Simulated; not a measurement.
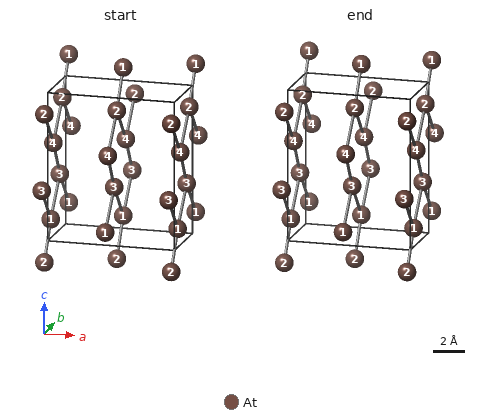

The structure of a crystal of At (built on the solid type) (coarse preliminary run) before (left) and after (right) a relaxation, at one scale.

The picture is a ball-and-stick view of the conventional cell (2 times the calculation's cell), seen slightly off an axis. Lengths and directions refer to the drawn axes.

Case: volume 47.398 Å^3/atom.

The calculation used DFT LDA, scalar-relativistic, plane waves, PAW. Set-up: plane-wave cutoff 600 eV; k-point mesh 4 × 4 × 2; occupations gaussian; smearing width 0.05 eV; no spin polarisation; cell relaxed at fixed volume; force threshold 0.04 eV/Å; at most 40 steps.

**What changed between the two?**

The atoms keep their places relative to the cell (all moves are under 0.005 Å). The drawn cell changes at constant volume: a 8.653 → 8.369 Å (−3.3 %), b 4.347 → 4.413 Å (+1.5 %), c 10.082 → 10.266 Å (+1.8 %). Near-neighbour distances that change, for instance: At1–At3 3.323 → 3.379 Å, At1–At2 2.961 → 3.012 Å. The space group stays Cmce (No. 64). Over 2 accepted moves (3 points after the start) the energy falls by 11.4 meV per atom. The largest force component goes from 0.12 to 0.031 eV/Å. The pressure goes from 0.32 to −1.00 GPa. The SCF was repeated once at an unchanged geometry on a basis and grid sized afresh for the cell, which shifted the energy by 0.2 meV per atom at most.

Limits of the set-up: the cutoff lies below the recommended one.

Cost: the LDA fixed-volume relaxation behind this (4 atoms in its input) took 9.4 s on 4 threads (processor not recorded). The program was a development build.
